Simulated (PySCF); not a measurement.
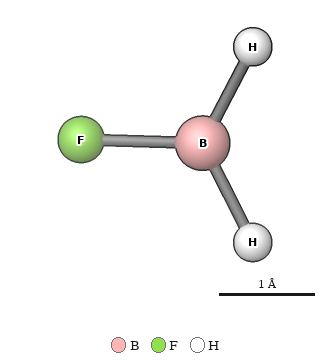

Fig. 1: The input geometry (ball-and-stick view, seen at a tilt).

# Excited-state calculation, with input and output: BH₂F

The run: excited-state calculation of BH₂F, SMILES BF. Method and program: TDDFT LDA/def2-SVPD, vertical, gas phase, core orbitals frozen in the response (PySCF 2.14.0).

Some settings of this run were made unusual or wrong on purpose. The geometry comes from this level: GFN2-xTB.

Input
```
{"job": {"kind": "uv", "xc": "LDA", "basis": "def2-SVPD", "nstates": 6, "ntriplets": 0, "tda": false, "grid": 0, "scf": {"max_cycle": 50}}, "charge": 0, "multiplicity": 1}
B     -0.053832     0.009447     0.014431
F      1.236708    -0.181045    -0.030330
H     -0.473279     0.977839    -0.494812
H     -0.699363    -0.801468     0.561014
```

The first line tells a small driver script what to run in PySCF; the rest is the geometry in Å.

Machine: 1 CPU thread, shared host.

Command:
```bash
OMP_NUM_THREADS=1 python <driver script> task.json out
```

Output
```
final grid: 3416 points
cycle   1  E = -124.8575789668  dE =  7.155e-03  |g| = 3.327e-01  |ddm| = 2.178e+00
cycle   2  E = -124.7874058593  dE =  7.017e-02  |g| = 7.470e-01  |ddm| = 7.759e-01
cycle   3  E = -124.8776056623  dE = -9.020e-02  |g| = 4.200e-02  |ddm| = 4.855e-01
cycle   4  E = -124.8781386783  dE = -5.330e-04  |g| = 1.244e-02  |ddm| = 6.870e-02
cycle   5  E = -124.8781794157  dE = -4.074e-05  |g| = 2.283e-03  |ddm| = 1.869e-02
cycle   6  E = -124.8781805482  dE = -1.133e-06  |g| = 1.920e-04  |ddm| = 3.068e-03
cycle   7  E = -124.8781805559  dE = -7.656e-09  |g| = 2.661e-05  |ddm| = 1.827e-04
cycle   8  E = -124.8781805560  dE = -1.276e-10  |g| = 2.488e-06  |ddm| = 2.126e-05
converged SCF energy = -124.8781805560

Static polarisability (au): isotropic 17.383, principal 14.780 18.544 18.826

Singlet excitations
state   eV       nm        f      main configurations
  1   5.5575    223.1   0.00000   H->L 1.00
  2   8.2348    150.6   0.03726   H->L+1 1.00
  3   9.3134    133.1   0.06971   H-1->L 0.94
  4   9.3562    132.5   0.02487   H->L+2 1.00
  5   9.5791    129.4   0.00000   H-3->L 1.00
  6  10.3520    119.8   0.06524   H-2->L 0.90
```

Outcome

```tsv
quantity	value
outcome	converged
total energy	−124.878181 hartree
HOMO	−7.84 eV
LUMO	−2.53 eV
dipole moment	0.66 D
mean polarisability	17.38 a.u.
lowest excitation	5.56 eV
wall time	0.52 s
peak memory	0.36 GiB
```

Diagnosis

Some settings of this run were drawn to be unusual or wrong; see grid = 0. It converged; results that depend on the unusual settings are not reference values.

Hardware: one thread of Arm Neoverse V1. The machine was shared with other jobs.
